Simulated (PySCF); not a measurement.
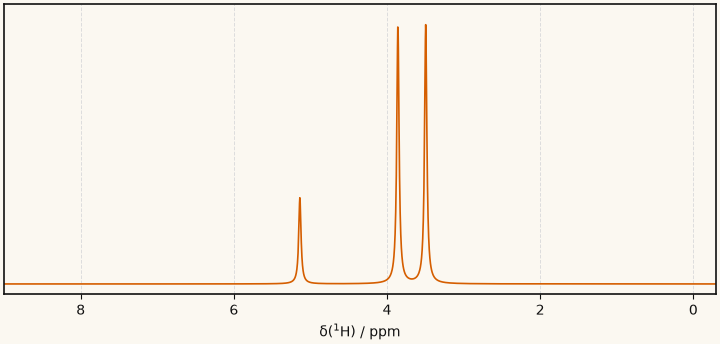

GIAO shifts, PBE0/pcSseg-1 (IEF-PCM dimethylsulfoxide), PySCF 2.14.0, at a PBE0-D3(BJ)/def2-SVP geometry (no frequency check), against TMS for ¹H computed at the same level. fully decoupled, line heights follow the number of nuclei, widths are arbitrary (no quadrupolar broadening); values of one conformer, averaged over methyl-type rotors and exact or near symmetry; other conformers aren't averaged in.

> Which structure fits the spectrum?
A. C₇H₉PSe, SMILES C=CC1=CC=C(C)[P@H]1=[Se]
B. C₂H₇F₃OSi₂, SMILES CO[Si@@H]([SiH3])C(F)(F)F
C. C₇H₆ClOP, SMILES Cc1cpc(Cl)cc1C=O

Option B. Its ¹H signals: 5.14 (1 H), 3.86 (3 H), 3.49 (3 H) ppm.

Timing: 3 timed runs behind this (PBE0/pcSseg-1 NMR shielding; inputs of 15 to 18 atoms) took 18 to 56 s of wall time each, on one thread of Arm Neoverse V1 or Arm Neoverse V2. The hosts were shared with other jobs.
